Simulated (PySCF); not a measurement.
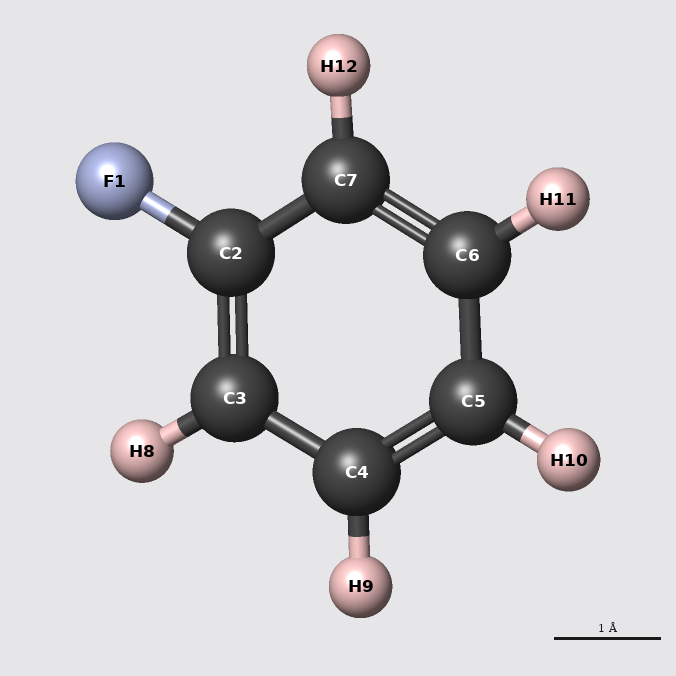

The computed structure is the end point of a PBE0-D3(BJ)/def2-SVP optimisation. No frequency run is at hand to confirm it as a minimum.

Give the bond lengths.

| bond | length (Å) | order |
| --- | --- | --- |
| F1–C2 | 1.333 | single |
| C2–C3 | 1.390 | aromatic |
| C2–C7 | 1.390 | aromatic |
| C3–C4 | 1.394 | aromatic |
| C3–H8 | 1.091 | single |
| C4–C5 | 1.395 | aromatic |
| C4–H9 | 1.092 | single |
| C5–C6 | 1.395 | aromatic |
| C5–H10 | 1.092 | single |
| C6–C7 | 1.394 | aromatic |
| C6–H11 | 1.092 | single |
| C7–H12 | 1.091 | single |

Run time: the PBE0-D3(BJ)/def2-SVP geometry optimisation behind this (12 atoms in its input) took 17 s (wall time) on one thread (processor not recorded).
